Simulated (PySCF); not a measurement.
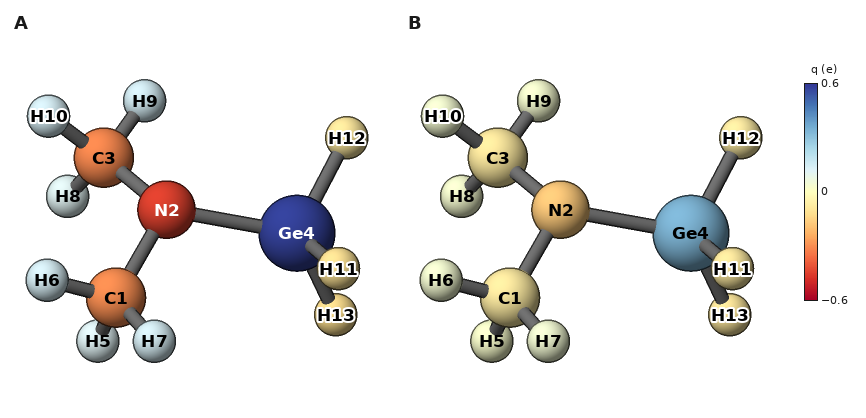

Atomic charges of one calculation by 2 schemes, on one colour scale. Geometry: a distorted geometry made from a computed GFN2-xTB structure, not a minimum. Method: PBE0/pcSseg-1 (PySCF 2.14.0).

> The schemes are Hirshfeld, IAO. Which panel shows which?

A IAO, B Hirshfeld.

List the charges (e), one line for each set of equivalent atoms.

```csv
atom,IAO,Hirshfeld
C1,−0.30,−0.07
N2,−0.45,−0.17
C3,−0.30,−0.08
Ge4,0.57,0.34
H5,0.12,0.03
H6,0.14,0.04
H7,0.14,0.05
H8,0.11,0.03
H9,0.15,0.04
H10,0.14,0.04
H11,−0.10,−0.08
H12,−0.08,−0.07
H13,−0.12,−0.09
```

Time and hardware: the PBE0/pcSseg-1 NMR shielding run behind this (13 atoms in its input) took 12 s (wall time) on one thread (processor not recorded).
